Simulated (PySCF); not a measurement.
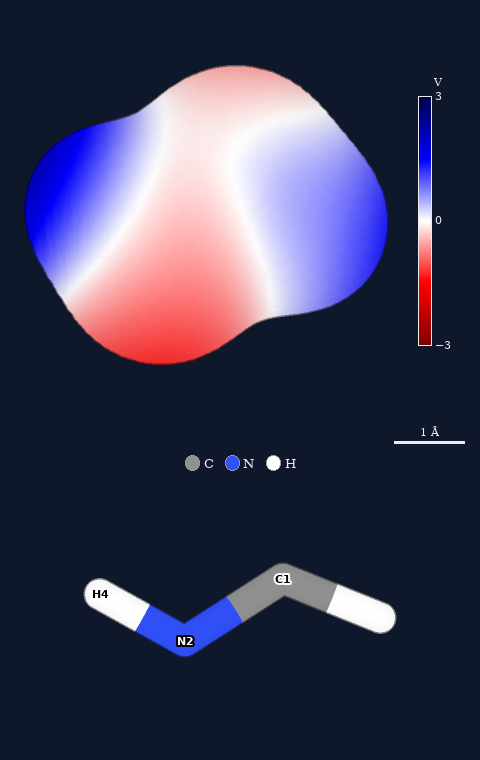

The picture shows: CH2N (SMILES [CH]=N) (doublet). The molecular electrostatic potential painted on the density surface at 0.002 e/bohr³, seen across its widest extent; the colour scale runs from red (negative) to blue (positive). The bare structure is drawn below in the same view.

Geometry: PBE0-D3(BJ)/def2-SVP.

Theory: DFT single point, gas phase, functional M06-2X (PySCF 2.14.0, density-fitted response routines).

```yaml
atoms:
  - { symbol: C, position_ang: [0.5212, 0.0725, 0.2966] }
  - { symbol: N, position_ang: [-0.5707, -0.0446, -0.2618] }
  - { symbol: H, position_ang: [1.5074, -0.0647, -0.1878] }
  - { symbol: H, position_ang: [-1.4193, 0.1072, 0.2943] }
```

Where is the surface potential most negative and most positive?

The most negative region (about −1.2 V) lies over N2, the most positive (about +2.0 V) over H4. N2 is the likeliest acceptor of a hydrogen bond.

What dipole moment does the calculation give?

Its dipole moment is 0.54 D.

Timing: a run of the PySCF calculation behind this (4 atoms in its input) took 6.7 s (wall time) on one thread of Arm Neoverse N1, with a peak memory of 0.36 GiB. The host was shared with other jobs.
